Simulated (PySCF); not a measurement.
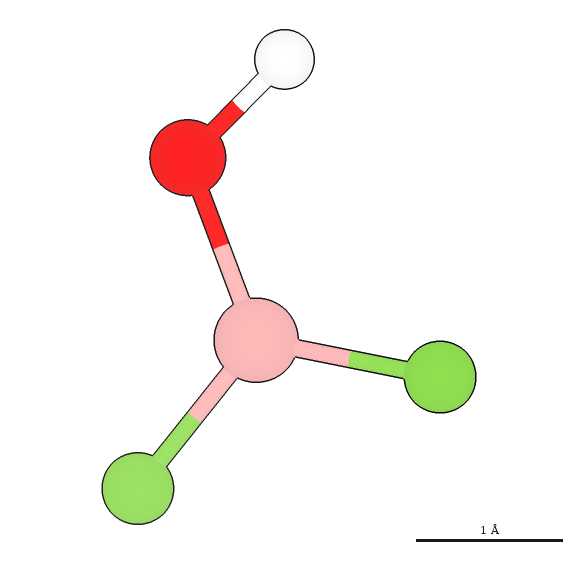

The picture shows a molecular structure as a ball-and-stick model. Every bond is drawn as one stick, whatever its order. Colours: boron pink, fluorine green, oxygen red, hydrogen white.

The geometry was computed by an optimisation with PBE0-D4/def2-TZVP. No frequency run is at hand to confirm it as a minimum.

Description:

It has 5 atoms: 1 boron, 2 fluorine, 1 hydrogen and 1 oxygen (BF2HO). This geometry has Cs symmetry. All atoms lie on one plane. Coordination: 1 B trigonal planar; 1 O bent.

Cost: the PBE0-D4/def2-TZVP relaxation behind this (5 atoms in its input) needed 13 s of wall time on 4 threads of Arm Neoverse V1. The host was shared with other jobs, which can slow a run.
